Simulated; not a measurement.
## Geometry relaxation, with input and output: TaNH2ClF4 (part 2 of 2)

The same run, continued: TaNH2ClF4, multiplicity 2; UKS PBE/def2-SVP. The input holds or restrains some coordinates. It belongs to a series of runs on one base structure; here: pulled along the bonds that form and break, towards end B.

Geometry of the input (Å):
```
Ta 0.0000  0.0000  0.0000
Cl 2.7200  0.0000  0.0000
N  0.0000  0.0000  2.1600
H  -0.2456  -0.8845  2.6900
H  0.2456  0.8845  2.6900
F  0.0000  0.0000  -1.9300
F  -0.9650  1.6714  0.0000
F  -0.9650  -1.6714  0.0000
F  4.5200  0.0000  0.0000
```

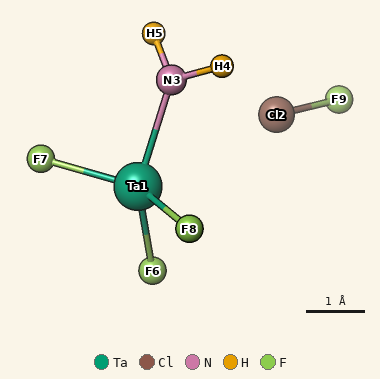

**Figure 1.** The geometry at step 13 of the log (ball-and-stick view, seen at a tilt; atoms are numbered from 1 in the order of the input).

### Trajectory as extended XYZ, continued
```
9
Properties=species:S:1:pos:R:3:forces:R:3 step=4 energy=-26437.99050
Ta   -0.5085    0.0110    0.0722   -0.0214   0.0648  -0.8193
Cl    3.1550   -0.0107    0.0254   -3.1841  -0.0222   0.0313
N    -0.2108    0.0416    2.0246    1.2626  -1.0797   2.0339
H    -0.0430   -0.8737    2.5940   -0.3660   1.6425  -1.1252
H     0.2742    0.7912    2.5868   -0.5605  -0.5661  -0.5489
F     0.0453    0.0026   -1.7671    0.1459  -0.0258   0.3439
F    -1.0606    1.8061   -0.0083   -0.0666   0.0519   0.0546
F    -1.0985   -1.7714    0.0675   -0.1192  -0.0909   0.0394
F     4.7569    0.0033    0.0149    2.9093   0.0255  -0.0097
9
Properties=species:S:1:pos:R:3:forces:R:3 step=5 energy=-26438.09621
Ta   -0.5460    0.0038    0.0555    0.2994   0.1300  -0.0541
Cl    3.1149    0.0211    0.0359   -3.2084   0.1191  -0.0018
N    -0.1450    0.0191    2.0097    0.5612  -0.2514   0.9329
H     0.1249   -0.8572    2.5380   -0.2715   0.8795  -0.5679
H     0.1910    0.8343    2.5830   -0.2692  -0.6537  -0.5801
F     0.1387    0.0056   -1.7335   -0.0562  -0.0345   0.2610
F    -1.1084    1.7993    0.0154   -0.0133  -0.0460   0.0155
F    -1.1743   -1.7693    0.0596    0.0019  -0.0107  -0.0305
F     4.7143   -0.0567    0.0464    2.9561  -0.1322   0.0250
9
Properties=species:S:1:pos:R:3:forces:R:3 step=6 energy=-26438.18148
Ta   -0.5823    0.0151    0.0510    0.3949  -0.0476   0.1250
Cl    3.0761   -0.1382    0.1375   -2.5620  -0.1916   0.0988
N    -0.1153    0.0161    1.9944    0.2425   0.3905   0.1310
H     0.1958   -0.8387    2.4817   -0.0328   0.1068  -0.0305
H     0.2706    0.8397    2.5106   -0.2516  -0.5323  -0.3638
F     0.1545    0.0098   -1.7095   -0.1027  -0.0031   0.1477
F    -1.1620    1.8044    0.0319    0.0129  -0.0008  -0.0139
F    -1.2148   -1.7574    0.0431    0.0054   0.0454  -0.0110
F     4.6875    0.0493    0.0692    2.2933   0.2326  -0.0833
9
Properties=species:S:1:pos:R:3:forces:R:3 step=7 energy=-26438.20916 accepted=F
Ta   -0.5908    0.0038    0.0521    0.3775   0.0700   0.0974
Cl    3.0665    0.0555    0.1574   -2.3844   0.1176   0.0773
N    -0.1045    0.0062    1.9884    0.1235   0.3696  -0.0938
H     0.2078   -0.8445    2.4716    0.0315  -0.0581   0.0771
H     0.3039    0.8270    2.4770   -0.1688  -0.3382  -0.1821
F     0.1313   -0.0045   -1.7118   -0.0698  -0.0059   0.0993
F    -1.1650    1.7944    0.0331   -0.0131  -0.0150  -0.0111
F    -1.2311   -1.7648    0.0455    0.0081   0.0022   0.0006
F     4.6920   -0.0731    0.0966    2.0955  -0.1421  -0.0647
9
Properties=species:S:1:pos:R:3:forces:R:3 step=8 energy=-26438.16588
Ta   -0.5883    0.0131    0.0516    0.3000  -0.0077   0.0094
Cl    3.0714   -0.0650    0.1678   -2.9512  -0.0834   0.1021
N    -0.0887    0.0097    1.9777    0.0826   0.1749   0.0442
H     0.2189   -0.8387    2.4703    0.0124  -0.0261   0.0256
H     0.2949    0.8280    2.4796   -0.0766  -0.1613  -0.1148
F     0.1067    0.0045   -1.7213   -0.0210  -0.0068   0.0236
F    -1.1642    1.8023    0.0316   -0.0092   0.0442   0.0044
F    -1.2209   -1.7572    0.0463   -0.0155  -0.0346  -0.0023
F     4.6802    0.0034    0.1065    2.6785   0.1010  -0.0921
9
Properties=species:S:1:pos:R:3:forces:R:3 step=9 energy=-26438.13023
Ta   -0.6054    0.0156    0.0455    0.2434  -0.0256  -0.0499
Cl    3.0506   -0.0660    0.2429   -3.3567  -0.1153   0.1409
N    -0.0370    0.0047    1.9480   -0.1775  -0.0632  -0.1969
H     0.2720   -0.8371    2.4402    0.0780  -0.1957   0.1107
H     0.3564    0.8179    2.4233    0.1376   0.2649   0.1640
F     0.0445    0.0007   -1.7417    0.0084  -0.0018  -0.0507
F    -1.1770    1.8064    0.0360   -0.0042   0.0673   0.0133
F    -1.2397   -1.7534    0.0485   -0.0216  -0.0656   0.0090
F     4.6454    0.0112    0.1673    3.0925   0.1351  -0.1403
9
Properties=species:S:1:pos:R:3:forces:R:3 step=10 energy=-26438.13303
Ta   -0.6106    0.0113    0.0413    0.2929  -0.0500  -0.0180
Cl    3.0448   -0.0564    0.2470   -3.3225  -0.1081   0.1266
N    -0.0348    0.0023    1.9427   -0.1515  -0.0589  -0.1782
H     0.2775   -0.8374    2.4382    0.0720  -0.1661   0.0927
H     0.3578    0.8199    2.4136    0.1170   0.2196   0.1394
F     0.0269   -0.0045   -1.7504    0.0121   0.0013  -0.0475
F    -1.1511    1.8107    0.0475   -0.0393   0.0971  -0.0014
F    -1.2414   -1.7595    0.0507   -0.0408  -0.0581   0.0123
F     4.6408    0.0135    0.1795    3.0600   0.1232  -0.1259
9
Properties=species:S:1:pos:R:3:forces:R:3 step=11 energy=-26438.15447
Ta   -0.6197    0.0064    0.0296    0.2864   0.0253  -0.0144
Cl    3.0303    0.0435    0.3320   -3.0864   0.1082   0.2399
N    -0.0112   -0.0044    1.9257    0.0012  -0.0413  -0.0277
H     0.3152   -0.8504    2.4135   -0.0046   0.0397  -0.0240
H     0.3928    0.8158    2.3960    0.0151   0.0106   0.0215
F    -0.0026   -0.0149   -1.7723   -0.0330  -0.0088   0.0566
F    -1.1550    1.8108    0.0424   -0.0052  -0.0179   0.0019
F    -1.2661   -1.7617    0.0592    0.0136   0.0152  -0.0045
F     4.6264   -0.0450    0.1838    2.8130  -0.1311  -0.2492
9
Properties=species:S:1:pos:R:3:forces:R:3 step=12 energy=-26438.21191 accepted=F
Ta   -0.6151    0.0149    0.0372    0.3517  -0.0685   0.0815
Cl    3.0393   -0.1227    0.2302   -2.3988  -0.1600   0.0322
N    -0.0379    0.0073    1.9438    0.0399   0.1360  -0.0132
H     0.2895   -0.8405    2.4260    0.0098   0.0109   0.0105
H     0.3657    0.8288    2.4235   -0.0654  -0.1629  -0.0967
F     0.0261   -0.0014   -1.7550   -0.0234  -0.0008   0.0312
F    -1.1652    1.8137    0.0459   -0.0100   0.0057  -0.0069
F    -1.2520   -1.7560    0.0574   -0.0174   0.0399  -0.0040
F     4.6596    0.0559    0.2011    2.1134   0.1997  -0.0346
9
Properties=species:S:1:pos:R:3:forces:R:3 step=13 energy=-26438.15145
Ta   -0.6223    0.0088    0.0267    0.2821   0.0088  -0.0082
Cl    3.0256    0.0254    0.3463   -3.1372   0.0907   0.2479
N     0.0032   -0.0013    1.9166   -0.0170  -0.0370  -0.0021
H     0.3300   -0.8460    2.4055    0.0049   0.0275  -0.0251
H     0.3974    0.8203    2.3918    0.0233   0.0179   0.0147
F    -0.0197   -0.0086   -1.7794   -0.0253  -0.0062   0.0336
F    -1.1683    1.8097    0.0456   -0.0047  -0.0036   0.0008
F    -1.2568   -1.7634    0.0593    0.0102   0.0091  -0.0043
F     4.6209   -0.0449    0.1977    2.8637  -0.1071  -0.2573
9
Properties=species:S:1:pos:R:3:forces:R:3 step=14 energy=-26438.14612
Ta   -0.6375    0.0134    0.0152    0.2524  -0.0371  -0.0300
Cl    3.0020   -0.0181    0.4322   -3.1884   0.0390   0.3218
N     0.0451    0.0050    1.8862    0.0102  -0.0332   0.0172
H     0.3979   -0.8349    2.3643    0.0059   0.0118  -0.0151
H     0.4342    0.8316    2.3567    0.0219   0.0242   0.0138
F    -0.0888    0.0038   -1.8077   -0.0157   0.0014   0.0271
F    -1.1941    1.8106    0.0577   -0.0064   0.0189  -0.0013
F    -1.2403   -1.7701    0.0609    0.0042   0.0140   0.0005
F     4.5913   -0.0413    0.2444    2.9159  -0.0390  -0.3339
9
Properties=species:S:1:pos:R:3:forces:R:3 step=15 energy=-26438.14494
Ta   -0.6663    0.0186   -0.0048    0.2327  -0.0662  -0.0614
Cl    2.9564   -0.0328    0.5663   -3.1819   0.0775   0.3996
N     0.1307    0.0117    1.8284    0.0237  -0.0268  -0.0132
H     0.5203   -0.8213    2.2899   -0.0079   0.0146  -0.0273
H     0.5079    0.8457    2.2957    0.0149   0.0248   0.0023
F    -0.2109    0.0223   -1.8553   -0.0432   0.0006   0.0983
F    -1.2442    1.8091    0.0747    0.0128   0.0069   0.0078
F    -1.2220   -1.7812    0.0668    0.0226   0.0416  -0.0041
F     4.5380   -0.0721    0.3482    2.9262  -0.0730  -0.4019
9
Properties=species:S:1:pos:R:3:forces:R:3 step=16 energy=-26438.16492
Ta   -0.6887    0.0209   -0.0284    0.1263  -0.0907  -0.2447
Cl    2.9039   -0.0332    0.7583   -2.9791   0.1254   0.5681
N     0.2226    0.0179    1.7619    0.1494  -0.0046  -0.0290
H     0.6392   -0.8081    2.2125   -0.0599   0.0083  -0.0129
H     0.5829    0.8596    2.2293   -0.0240   0.0209   0.0154
F    -0.3388    0.0401   -1.9060   -0.0695  -0.0053   0.2640
F    -1.2795    1.8065    0.0962    0.0390  -0.0206   0.0220
F    -1.1955   -1.7947    0.0696    0.0524   0.0913  -0.0025
F     4.4639   -0.1089    0.4167    2.7655  -0.1249  -0.5805
9
Properties=species:S:1:pos:R:3:forces:R:3 step=17 energy=-26438.15826 accepted=F
Ta   -0.7175    0.0206   -0.0595    0.2114  -0.0865  -0.3570
Cl    2.8278   -0.0403    0.9317   -2.9142   0.1585   0.4778
N     0.3560    0.0265    1.6624   -0.0601   0.0928  -0.0871
H     0.7683   -0.7971    2.1210   -0.1576  -0.0083   0.0091
H     0.6821    0.8748    2.1473   -0.1146  -0.0575  -0.0234
F    -0.5212    0.0608   -1.9671   -0.0615  -0.0148   0.5920
F    -1.3049    1.8038    0.1381    0.0497  -0.1364   0.0254
F    -1.1626   -1.8119    0.0762    0.0536   0.2144   0.0063
F     4.3822   -0.1371    0.5599    2.9933  -0.1621  -0.6431
9
Properties=species:S:1:pos:R:3:forces:R:3 step=18 energy=-26438.18454
Ta   -0.6993    0.0183   -0.0412    0.1411  -0.0351  -0.1700
Cl    2.8687   -0.0458    0.7710   -2.9561   0.1121   0.4995
N     0.2822    0.0216    1.7147    0.0950   0.0067   0.0578
H     0.6687   -0.8083    2.1850   -0.0556   0.0320  -0.0363
H     0.6223    0.8639    2.1991   -0.0343  -0.0463  -0.0476
F    -0.4188    0.0454   -1.9263   -0.0472   0.0023   0.1822
F    -1.2743    1.8060    0.1222    0.0212  -0.0221   0.0038
F    -1.1865   -1.8000    0.0766    0.0293   0.0518   0.0091
F     4.4471   -0.1012    0.5089    2.8067  -0.1014  -0.4985
9
Properties=species:S:1:pos:R:3:forces:R:3 step=19 energy=-26438.20332
Ta   -0.6894    0.0182   -0.0582    0.0747  -0.0037  -0.1369
Cl    2.8553   -0.0480    0.8545   -2.8438   0.0911   0.5715
N     0.3221    0.0217    1.6843    0.1495  -0.0534   0.2130
H     0.6451   -0.8142    2.1943   -0.0798   0.0919  -0.0990
H     0.6356    0.8618    2.1903   -0.0416  -0.0488  -0.0682
F    -0.4604    0.0481   -1.9470   -0.0051   0.0055   0.1269
F    -1.2538    1.8069    0.1310    0.0102  -0.0273  -0.0009
F    -1.1607   -1.8019    0.0813    0.0150   0.0273   0.0151
F     4.4162   -0.0927    0.4794    2.7209  -0.0826  -0.6216
9
Properties=species:S:1:pos:R:3:forces:R:3 step=20 energy=-26438.19589
Ta   -0.6974    0.0191   -0.0592    0.1266  -0.0129  -0.0489
Cl    2.8592   -0.0404    0.8326   -2.9523   0.0911   0.5602
N     0.3288    0.0200    1.6775    0.0474  -0.0004   0.0913
H     0.6423   -0.8162    2.1889   -0.0391   0.0366  -0.0683
H     0.6457    0.8594    2.1806   -0.0212  -0.0270  -0.0491
F    -0.4757    0.0502   -1.9476   -0.0073   0.0015   0.0934
F    -1.2610    1.8072    0.1350    0.0041  -0.0191   0.0004
F    -1.1611   -1.8022    0.0884    0.0082   0.0243   0.0048
F     4.4292   -0.0972    0.5139    2.8335  -0.0942  -0.5839
9
Properties=species:S:1:pos:R:3:forces:R:3 step=21 energy=-26438.19269
Ta   -0.6985    0.0203   -0.0582    0.1225  -0.0123   0.0066
Cl    2.8591   -0.0545    0.8297   -2.9853   0.0758   0.5638
N     0.3233    0.0192    1.6802    0.0247   0.0230   0.0261
H     0.6348   -0.8180    2.1875   -0.0187  -0.0194  -0.0160
H     0.6548    0.8569    2.1746   -0.0078  -0.0052  -0.0233
F    -0.4683    0.0498   -1.9431   -0.0028  -0.0001   0.0263
F    -1.2609    1.8085    0.1333   -0.0007   0.0004   0.0025
F    -1.1632   -1.7999    0.0928    0.0028   0.0016   0.0006
F     4.4290   -0.0822    0.5132    2.8653  -0.0638  -0.5867
```

### Results in brief

| quantity | value |
| --- | --- |
| outcome | converged under the restraints of the input |
| total energy | −26438.1928 eV |
| mean-field energy | −26438.1928 eV |
| ⟨S²⟩ | 0.752 |
| largest force (length of the vector) at the end, held atoms and coordinates included | 3.039 eV/Å |
| hardware | 4 threads of Arm Neoverse V2, 24 GiB of memory available, shared host |
| wall time | 62 s (CPU time 3.9 min) |
| peak memory | 0.25 GiB |
